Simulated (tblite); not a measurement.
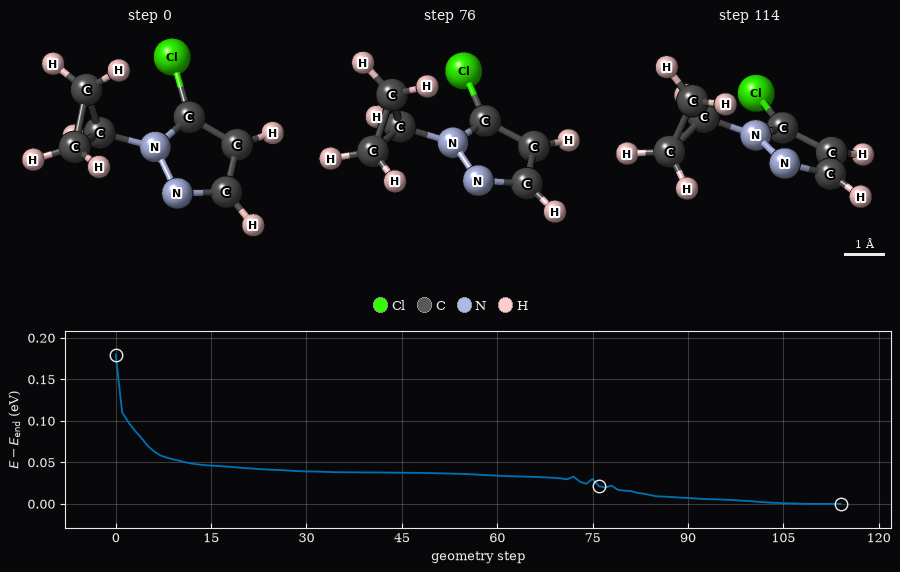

Frames of a relaxation of C₆H₇ClN₂, marked on the history of the run. The picture is a ball-and-stick view, seen at a tilt.

The calculation used GFN2-xTB geometry optimisation, gas phase in tblite 0.8.0. 

Q: Describe the path.

A: The atom that moves furthest after the best rigid fit is the Cl atom (1.43 Å). Largest moves by element: Cl 1.43 Å, H 1.06 Å, N 0.92 Å, C 0.62 Å. Among the contacts that change: C–N 1.477 → 1.421 Å, N–N 1.346 → 1.330 Å, C–N 1.334 → 1.319 Å, C–C 1.413 → 1.399 Å. Bond angles that change, for instance: C–C–H 116.1° → 119.7°, N–C–C 121.7° → 118.3°, C–C–H 119.5° → 116.5°. Among other motions, torsion angles change about C–N by about 70°. Over 114 geometry steps the energy falls by 0.180 eV. From step 0 to 76: the Cl atom moves most (0.71 Å), energy −0.159 eV. From step 76 to 114: the Cl atom moves most (0.75 Å), energy −0.021 eV.

Timing: the GFN2-xTB geometry optimisation behind this (16 atoms in its input) took 0.91 s of wall time on one thread of Arm Neoverse V1, with a peak memory of 0.18 GiB. The host was shared, so the time is rough.
